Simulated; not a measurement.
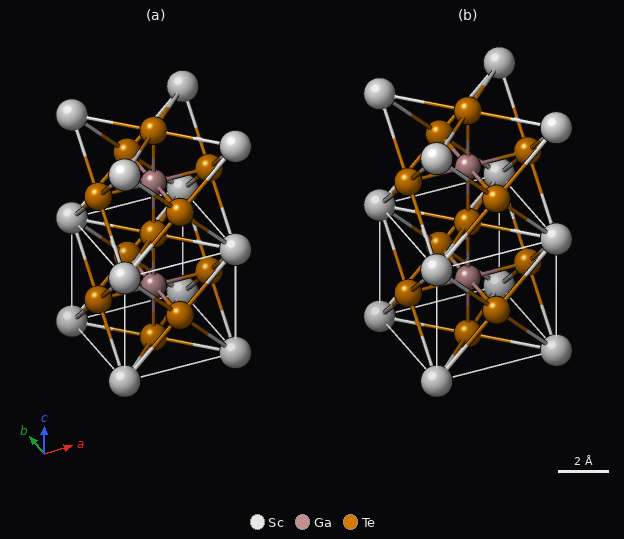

The structure of solid ScGaTe₃ (a generated structure, set up in Pm-3m) (coarse preliminary run) before (left) and after (right) a relaxation, at one scale.

The picture is a ball-and-stick view of the cell of the calculation, repeated 1 × 1 × 2 with one cell outlined, seen from a free direction.

These are results of DFT PBE, scalar-relativistic, plane waves, PAW, not measurements. Settings: plane-wave cutoff 420 eV; k-point mesh 4 × 4 × 4; occupations gaussian; smearing width 0.1 eV; no spin polarisation; cell and atoms relaxed; force threshold 0.04 eV/Å; at most 70 steps.

> Summarise the run.

The atoms keep their places relative to the cell (all moves are under 0.005 Å). The volume changes by +25.7 %, with a = b = c 4.926 → 5.317 Å (+7.9 %). Among the contacts that change: Sc–Te 3.483 → 3.759 Å, Ga–Te 2.463 → 2.658 Å. The space group stays Pm-3m (No. 221). After 3 accepted moves (4 points after the start) the energy has fallen by 1.446 eV per cell of the calculation. All forces vanish by symmetry, so only the cell relaxes. Pressure: 18.31 GPa at the start and 0.27 GPa at the end. The SCF was repeated once at an unchanged geometry on a basis and grid sized afresh for the cell, which shifted the energy by 8.3 meV per cell of the calculation at most. Cost: 42 s on 1 thread of Intel(R) Xeon(R) Processor @ 2.50GHz (Skylake/Cascade Lake) (shared host), peak memory 0.46 GiB.
